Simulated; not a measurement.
# CsPbCl3 (model cell, started as cubic perovskite with Pb in the octahedra): following an unstable mode, part 3 of 3

Wanted: the energy along a soft mode of CsPbCl3 (model cell, started as cubic perovskite with Pb in the octahedra) and the structure at the end.

DFT PBE, scalar-relativistic, plane waves, PAW; PAW set soft_1.

So far. Step 5 (Energy along the mode, all amplitudes (two of the runs …): The lowest of the steps tried is the last one, at 0.6 Å, 7.67 meV/atom below the parent; the bottom of the well need not coincide with a step. Step 7 (The new phase in its own primitive cell): The largest force component left is 0.55 meV/Å and the pressure is -0.003 GPa, within the tolerances set. The cell now holds 36.82 Å³/atom. The relaxed cell has a = 7.967, c = 5.801 Å (conventional setting).

## (8) Modes of the new phase, k-mesh 4×4×6

A relaxed structure may still be a saddle point, so its zone-centre modes are computed. The response to a homogeneous field gives the Born charges and the dielectric tensor.

File input.yaml:

```yaml
crystal:
  lattice:
    - [7.9666799588, 0.0, 0.0]
    - [0.0, 7.9666799588, 0.0]
    - [0.0, 0.0, 5.8008351504]
  atoms:
    - { symbol: Cs, position: [0.5, 0.0, 0.0] }
    - { symbol: Cs, position: [0.0, 0.5, 0.0] }
    - { symbol: Pb, position: [0.0, 0.0, 0.5] }
    - { symbol: Pb, position: [0.5, 0.5, 0.5] }
    - { symbol: Cl, position: [0.3085991249, 0.8085991249, 0.5] }
    - { symbol: Cl, position: [0.6914008751, 0.1914008751, 0.5] }
    - { symbol: Cl, position: [0.1914008751, 0.3085991249, 0.5] }
    - { symbol: Cl, position: [0.8085991249, 0.6914008751, 0.5] }
    - { symbol: Cl, position: [0.0, 0.0, 0.0] }
    - { symbol: Cl, position: [0.5, 0.5, 0.0] }
kpoints:
  mp_grid: { grid: [4, 4, 6] }
hamiltonian:
  xc: pbe
  pseudopotentials: { kind: paw, paw: { folder: soft_1 } }
scf:
  occupations: { method: fixed }
output:
  eigenvalues: true
phonons:
  method: dfpt
  dielectric: true
  rigid_motions: translations
```

The run is started by

```sh
$ dft run input.yaml --threads 8 --pin off --max-ram 16384MiB --backend cpu --events-out ev --progress --plain --runs-dir out
```

Numbers of over 12 decimals in the logs are rounded to 6 here.

Output:

```text
[...]
Crystal: 10 atoms, lattice volume = 368.167 Å³
Basis set: ecut = 420 eV, 7211 PW (Γ), exchange–correlation on 108×108×80 points (8 copies of the dense FFT grid, shifted against one another)
Bands: 54, of which v1, the nominal top of the filled ones, is band 44 counted from 1 (43 counted from 0)
Symmetry: 16 space group operations
k-points: 52 of 96 (irreducible under 1 space group operation, time reversal used)
[...]
SCF iter   1: F=—  HF=-41654.194245 eV  |F-HF|=—  |Δ(HF+E_count)|=         —  Δρ=2.30e-2  dr2=4.72e0  ethr=3.10e-3  ⟨swp⟩=5.7  Hψ=10420  notcnv=0  defer=361
[...]
SCF iter  11: F=-41651.915987 eV  HF=-41651.915987 eV  |F-HF|=4.37e-11  |Δ(HF+E_count)|=  2.18e-11  Δρ=8.35e-8  dr2=3.79e-11  ethr=1.00e-12  ⟨swp⟩=22.6  Hψ=23848  notcnv=0
SCF 1 converged in 11 iterations: F = -41651.915987 eV  dr2 = 3.79e-11
[...]
DFPT response loops at Γ: preconditioner auto → Resta (q_TF=auto, 2.149 Å⁻¹)  ε∞=5.0 (no band partly filled); β = 1.00, the filter's whole step (`scf.mixing.beta` (0.50) is not read by the response loops at its default; to damp them type it under 1.00, their step now; it binds the ground state too); Broyden in place of MSR1
── the response to a field inside a basis, on 6×6×8 k-points: an SCF that follows is theirs, and a resumed run solves both again ──
Bands: 45, of which v1, the nominal top of the filled ones, is band 44 counted from 1 (43 counted from 0)
k-points: 24 of 288
[...]
Eigensolver: Dense (24 Hₖ)
SCF iter   1: F=—  HF=-41651.472922 eV  |F-HF|=—  |Δ(HF+E_count)|=         —  Δρ=4.02e-4  dr2=2.21e-4  ethr=1.00e-1
[...]
SCF iter   5: F=-41651.473024 eV  HF=-41651.473024 eV  |F-HF|=7.14e-9  |Δ(HF+E_count)|=   2.95e-7  Δρ=1.33e-6  dr2=1.33e-8  ethr=2.35e-10
SCF 1 converged in 5 iterations: F = -41651.473024 eV  dr2 = 1.33e-8
[...]
WARN: field response: ε∞ stands inside a basis, on 6×6×8 points; the force constants stand on the 4×4×6 k-mesh, whose period is 12.90 times the interband length at k = (0.0000, 0.0000, -0.5000), direct gap 2.393 eV, under 14: take them and everything formed from them as unconverged, and compare with a denser kpoints.mp_grid
SCF converged after 11 iterations
Free energy (F): -41651.915987 eV
[...]
Internal energy: -41651.915987 eV  (E = F + TS)
E sigma→0 (E₀):  -41651.915987 eV
Fermi energy:    3.034655 eV
[...]
--- Band table (eV; the first three rows and the last of 52) ---
  k-point 0: bands = [... 40 lower, 1.3355, 1.3355, 1.4347, 2.4133, 6.0657, 6.0657, 7.2190, 8.0996, ... 6 higher]
  k-point 1: bands = [... 40 lower, 1.3208, 1.3208, 1.5130, 2.4759, 5.9457, 5.9457, 7.3717, 7.4573, ... 6 higher]
  k-point 2: bands = [... 40 lower, 1.4062, 1.4062, 1.6701, 2.7269, 5.7111, 5.7111, 6.1951, 6.8681, ... 6 higher]
  k-point 51: bands = [... 40 lower, 1.4499, 1.4499, 2.3913, 2.3913, 5.8651, 5.8651, 5.9780, 5.9780, ... 6 higher]
--- Phonons (Γ-DFPT): 8 representative perturbations + reference, on 52 of 96 k-points (Σ response iterations 28) ---
  k mesh reduced under 1 symmetry operation, with k and −k counted as one. Each operation leaves every solved perturbation unchanged. A smaller set is not considered because the run solves the response to a homogeneous field
  ASR residual: 1.970e-4 → 0.000e0 eV/Å²; symmetrization residual: 2.415e-5 eV/Å²
  ASR residual per site (eV/Å²): 1.97e-4 1.97e-4 1.37e-4 1.37e-4 4.86e-5 4.86e-5 4.86e-5 4.86e-5 1.63e-4 1.63e-4
  Γ frequencies (cm⁻¹): 0.00 0.00 0.00 7.61 7.61 21.79 30.14 30.14 38.18 43.35 43.35 46.01 53.94 53.94 70.54 71.96 71.96 74.82 75.03 75.47 75.47 88.93 91.57 92.21 92.21 98.80 98.80 110.79 181.97 225.64
  ε∞ (high-frequency dielectric tensor):
        3.561632     0.000000     0.000000
        0.000000     3.561632     0.000000
        0.000000     0.000000     3.755891
  ε⁰ (static dielectric tensor: ions relaxed, cell fixed):
       59.320278     0.000000    -0.000000
        0.000000    59.320278     0.000000
       -0.000000     0.000000    22.638137
  ε⁰ − ε∞ (ionic part):
       55.758646     0.000000    -0.000000
        0.000000    55.758646     0.000000
       -0.000000     0.000000    18.882246
  softest optical mode at Γ: 7.61 cm⁻¹; the repairs (sum rule, projections) moved no ω² at Γ by more than (2.62 cm⁻¹)²
  Born effective charges Z* (e; rows j = field, columns β = displacement):
    site 0:
         1.25426    0.12519    0.00000
         0.12519    1.25426    0.00000
         0.00000    0.00000    1.40080
    site 1:
         1.25426   -0.12519    0.00000
        -0.12519    1.25426    0.00000
         0.00000    0.00000    1.40080
    site 2:
         3.71098    0.37303    0.00000
        -0.37303    3.71098    0.00000
         0.00000    0.00000    3.78516
    site 3:
         3.71098   -0.37303    0.00000
         0.37303    3.71098    0.00000
         0.00000    0.00000    3.78516
    site 4:
        -2.09782    1.29297    0.00000
         1.29297   -2.09782    0.00000
         0.00000    0.00000   -0.79565
    site 5:
        -2.09782    1.29297    0.00000
         1.29297   -2.09782    0.00000
         0.00000    0.00000   -0.79565
    site 6:
        -2.09782   -1.29297    0.00000
        -1.29297   -2.09782    0.00000
         0.00000    0.00000   -0.79565
    site 7:
        -2.09782   -1.29297    0.00000
        -1.29297   -2.09782    0.00000
         0.00000    0.00000   -0.79565
    site 8:
        -0.76961   -0.01732    0.00000
         0.01732   -0.76961    0.00000
         0.00000    0.00000   -3.59466
    site 9:
        -0.76961    0.01732    0.00000
        -0.01732   -0.76961    0.00000
         0.00000    0.00000   -3.59466
  Z* charge neutrality: 3.285e-2 e pre-enforcement
  solved inside a basis spanned on kpoints, on 6×6×8 k-points, its susceptibility summed on 8×8×10: ε∞ is read to err by 1.3e-2, Z* by 4.0e-2 e (field_mesh: kpoints solves on kpoints); Z* is corrected for what the basis lacks
  optical modes at Γ without the LO–TO term, one row a degenerate level:
      ω (cm⁻¹)  modes    IR ((D/Å)²/amu)
          7.61      2             0.7275
[...]
optical modes at Γ + LO–TO along q̂ = [1.0000, 0.0000, 0.0000]:
      ω (cm⁻¹)  modes    IR ((D/Å)²/amu)
[...]
optical modes at Γ + LO–TO along q̂ = [0.0000, 1.0000, 0.0000]:
      ω (cm⁻¹)  modes    IR ((D/Å)²/amu)
[...]
optical modes at Γ + LO–TO along q̂ = [0.0000, 0.0000, 1.0000]:
      ω (cm⁻¹)  modes    IR ((D/Å)²/amu)
[...]
70.54      1             0.0000
         71.96      2             8.7777
         75.03      1             0.0000
         75.47      2             0.0000
         82.41      1             0.0354
         88.93      1             0.0000
         92.21      2            15.4725
         98.80      2            11.9412
        110.79      1             0.0000
        181.97      1             0.0000
        204.08      1            22.3030
        225.64      1             0.0000
```

It took 4.4 min on 8 threads of Arm Neoverse V1, shared host; peak memory 4.7 GiB; 34 min of CPU time.

This step gave:

* sum-rule residual before enforcement: 1.97e-4 eV/Å²
* miss of the charge sum rule: 0.03285 e
* estimated error of the dielectric tensor: 0.01341
* estimated error of the Born charges: 0.03955 e
* point group: 4/mmm
* highest optical mode at the zone centre (no LO-TO term): 225.6 cm⁻¹
* lowest optical zone-centre mode: 7.61 cm⁻¹
* mean high-frequency dielectric constant: 3.626
* largest Born charge (third of the trace): 3.736 e
* mean static dielectric constant: 47.09
* top of the zone-centre spectrum with the field: 225.6 cm⁻¹

Without the LO-TO term. Patterns of degenerate modes are one choice out of their space. The modes at Γ (shares of kinetic energy by element, %):

```tsv
mode	frequency (cm⁻¹)	symmetry	Cs %	Pb %	Cl %
1	0.0	acoustic	30	46	24
2	0.0	acoustic	30	46	24
3	0.0	acoustic	30	46	24
4	7.6	Eu	83	6	11
5	7.6	Eu	83	6	11
6	21.8	B1u	75	0	25
7	30.1	Eu	54	17	30
8	30.1	Eu	54	17	30
9	38.2	A1u	0	92	8
10	43.4	Eu	6	14	79
11	43.4	Eu	6	14	79
12	46.0	A2u	61	38	2
13	53.9	Eu	8	25	66
14	53.9	Eu	8	25	66
15	70.5	A1g	0	0	100
16	72.0	Eu	15	12	73
17	72.0	Eu	15	12	73
18	74.8	A2u	9	13	78
19	75.0	B1u	25	0	75
20	75.5	Eg	0	0	100
21	75.5	Eg	0	0	100
22	88.9	A1u	0	8	92
23	91.6	A2u	0	3	97
24	92.2	Eu	0	19	80
25	92.2	Eu	0	19	80
26	98.8	Eu	3	60	37
27	98.8	Eu	3	60	37
28	110.8	B2g	0	0	100
29	182.0	B1g	0	0	100
30	225.6	A2g	0	0	100
```

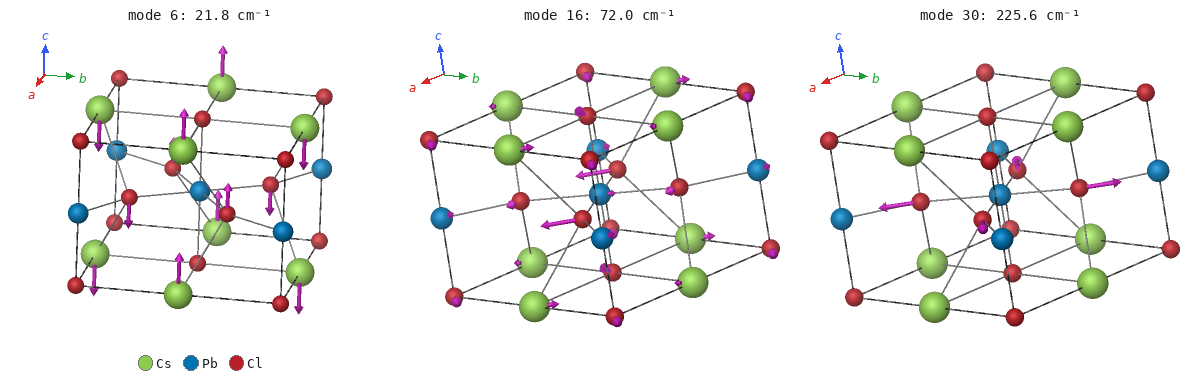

Displacement patterns of modes 6, 16 and 30 at Γ; arrows are exaggerated. Some periodic images of atoms are drawn too.

Optical modes at the zone centre, without and with the macroscopic field of the longitudinal modes; each column is sorted by frequency, so a row need not hold one and the same mode. Modes with and without the field, by row:

```tsv
rank among optical modes	no field (cm⁻¹)	q along (1, 0, 0) (cm⁻¹)	q along (0, 0, 1) (cm⁻¹)
1	7.6	7.6	7.6
2	7.6	12.1	7.6
3	21.8	21.8	21.8
4	30.1	30.1	30.1
5	30.1	31.9	30.1
6	38.2	38.2	38.2
7	43.4	43.4	43.4
8	43.4	43.9	43.4
9	46	46	46
10	53.9	53.9	53.9
11	53.9	56.1	53.9
12	70.5	70.5	70.5
13	72	72	72
14	72	74.8	72
15	74.8	75	75
16	75	75.5	75.5
17	75.5	75.5	75.5
18	75.5	78	82.4
19	88.9	88.9	88.9
20	91.6	91.6	92.2
21	92.2	92.2	92.2
22	92.2	96.1	98.8
23	98.8	98.8	98.8
24	98.8	110.8	110.8
25	110.8	182	182
26	182	201.3	204.1
27	225.6	225.6	225.6
```

Born charge (rows field, columns displacement) (e), principal values of the symmetric part by kind of site:

```tsv
atom	atoms with these values	low	middle	high	mean
Cs1	2	1.13	1.38	1.40	1.30
Pb3	2	3.71	3.71	3.79	3.74
Cl5	4	-3.39	-0.80	-0.80	-1.66
Cl9	2	-3.59	-0.77	-0.77	-1.71
```

In full for Pb3:

```
 3.71  0.37  0.00
-0.37  3.71  0.00
 0.00  0.00  3.79
```

High-frequency dielectric tensor:

```
3.56 0.00 0.00
0.00 3.56 0.00
0.00 0.00 3.76
```

Static dielectric tensor (ions relaxed, fixed cell):

```
59.32  0.00  0.00
 0.00 59.32  0.00
 0.00  0.00 22.64
```

Transverse modes. Lines of the infrared spectrum (strongest = 100):

```tsv
position (cm⁻¹)	lines merged	relative intensity
8	1	2.6
22	1	0.0
30	1	3.0
38	1	0.0
43	1	1.6
46	1	0.0
54	1	8.1
70	1	0.0
72	1	32
75	2	36
76	1	0.0
89	1	0.0
92	2	100
99	1	43
111	1	0.0
182	1	0.0
226	1	0.0
```

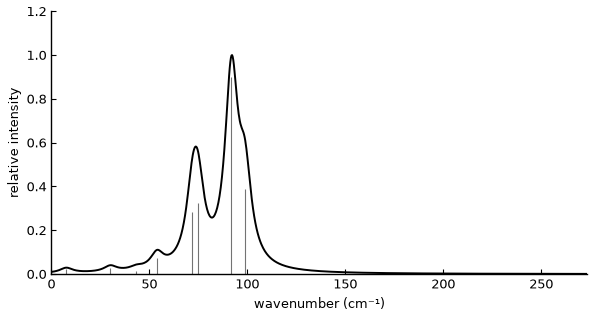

The infrared spectrum, broadened with Lorentzians of width 8 cm⁻¹; bars mark the lines.

Before it was imposed, the acoustic sum rule was missed by 2.0e-4 eV/Å² and the charge sum rule by 0.033 e. The charge miss is large and points to the mesh or the basis. The lowest optical mode is real, 7.6 cm⁻¹.

The log warns of the k mesh: “the force constants stand on the 4×4×6 k-mesh, whose period is 12.90 times the interband length at k = (0.0000, 0.0000, -0.5000), direct gap 2.393 eV, under 14: take them and everything formed from them as unconverged”.

## (9) The phases reached

The phases reached along the modes that were followed are set side by side.

Energies are those of the first relaxation, on the mesh of the frozen mode; space group, volume and gap are those of the last relaxation. Phases, by row:

```tsv
mode frozen in	space group	energy from parent (meV/atom)	volume (Å³/atom)	gap on mesh (eV)	lowest zone-centre optical mode (cm⁻¹)	largest shift (Å)
parent	Pm-3m	0	37.73	2.219	–	–
q = (-0.5, -0.5, -0.5), 44i cm⁻¹	I4/mcm	-10.79	36.8	2.398	-15.6	0.663
q = (-0.5, -0.5, -0.5), 44i cm⁻¹	R-3c	-9.68	36.99	2.459	-19.8	0.508
q = (-0.5, -0.5, -0.5), 44i cm⁻¹	Imma	-10.79	36.93	2.515	1.3	0.629
q = (0, -0.5, -0.5), 43i cm⁻¹	P4/mbm	-10.46	36.82	2.393	7.6	0.66
```

## (10) Summary of results

```
unstable mode of the parent                                                      : q = (0, -0.5, -0.5), 43i cm⁻¹
depth at the lowest point sampled                                                : 7.67 meV/atom
largest atomic shift at that point                                               : 0.6 Å
space group reached (within 0.01 Å)                                              : P4/mbm
energy gained over the parent (first relaxation, on the mesh of the frozen mode) : 10.5 meV/atom
volume per atom, phase reached                                                   : 36.8 Å³
gap on the k-mesh, phase reached                                                 : 2.39 eV
lowest optical zone-centre mode, phase reached                                   : 7.6 cm⁻¹
highest optical mode at the zone centre (no LO-TO term), phase reached           : 226 cm⁻¹
```

Along this mode the structure falls into P4/mbm, 10.5 meV/atom below the parent. At the parent's cell the well is 7.674 meV/atom deep on the steps tried, with its lowest point at a shift of 0.6 Å. That is the last step tried, so the steps alone don't bracket the bottom of the well. Relaxing atoms and cell changes the gain by +2.79 meV/atom against the lowest step (energies at zero smearing). The new phase has no imaginary mode at the zone centre of its cell; other wavevectors were not checked. Of the 4 patterns followed to their end from this parent, this one ends 0.329 meV/atom above the lowest, I4/mcm. Another end point lies within 1 meV/atom; how such a difference moves with mesh and cutoff was not tested. Each path keeps the symmetry of its pattern, so a lower phase may lie along a pattern not tried. With the field response the log warns that the k mesh is coarse for the force constants too, so the frequencies may not be converged. An optical mode within 15 cm⁻¹ of zero is at the mercy of small errors in the force constants, and even its sign is uncertain. Spin-orbit coupling is left out, which can matter for the heavy elements here. The starting cell was built on a prototype and not taken from a measurement, so the phase need not exist.

[Logs are printed without paths, hosts, clocks, repeated set-up lines and the standing remarks that a program may print on its own settings, such as how far it seeks lower states.]

[Hosts, paths, dates, database ids (printed as entryN), source tags and the programs' standing remarks are cut or masked in the printed files.]
